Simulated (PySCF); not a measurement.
# BaBr (doublet): what the fields show

```xyz
2

Ba    0.0000    0.0000   -1.0359
Br    0.0000    0.0000    1.8101
```

These are results of PySCF 2.14.0, PBE0/x2c-TZVPall, spin-free X2C-1e, Gaussian nucleus, at a bond length of 2.846 Å, not measurements.

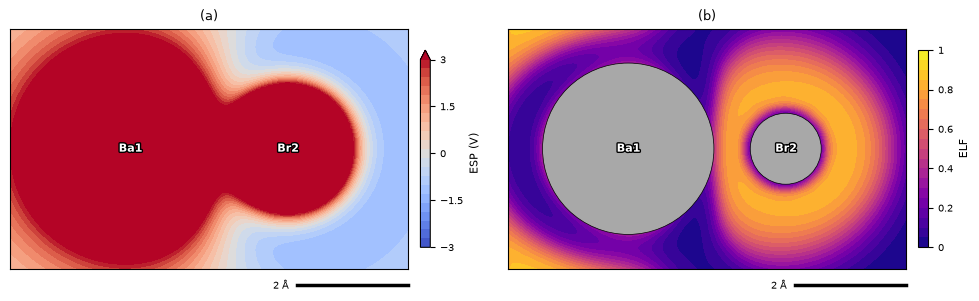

Figure 1. (a) molecular electrostatic potential; (b) ELF on a plane that holds the molecular axis. Grey discs cover the atomic cores in the ELF map.

> What does the map show?

- The section cuts through Ba and Br sites.
- Ba–Br (2.85 Å): the ELF peaks at about 0.80 in the valence shell of Br, 1.0 Å from its nucleus, and is about 0.25 at the midpoint (an ionic contact with no shared pair).
- In this plane, outside the dense part of the molecule, the potential is most negative (−1.3 V) near Br2.

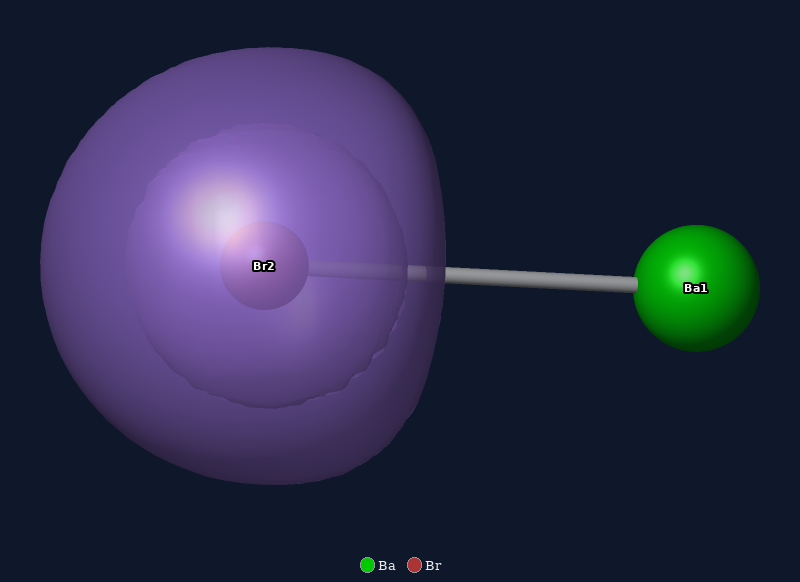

Figure 2. Isosurface of the electron localisation function at 0.75 (purple), seen from one side. Core shells and regions of very low density are left out.

> Identify the bonds, lone pairs and shells in this picture.

At this value the surface marks out one region wrapped around Br (its valence shell).

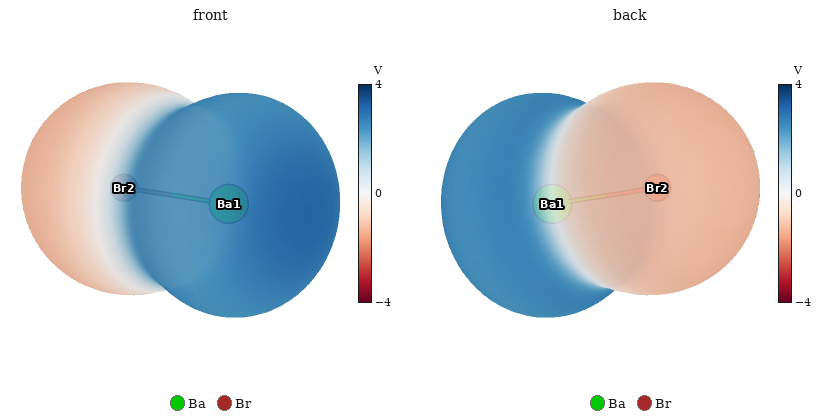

Figure 3. The molecular electrostatic potential painted on the density surface at 0.002 e/bohr³, seen from the front and from behind; red is negative and blue positive.

> Where is the surface potential most negative and most positive?

The most negative region (about −1.2 V, or −28 kcal/mol for a unit charge) lies over Br2, the most positive (about +3.2 V, or +74 kcal/mol for a unit charge) over Ba1.
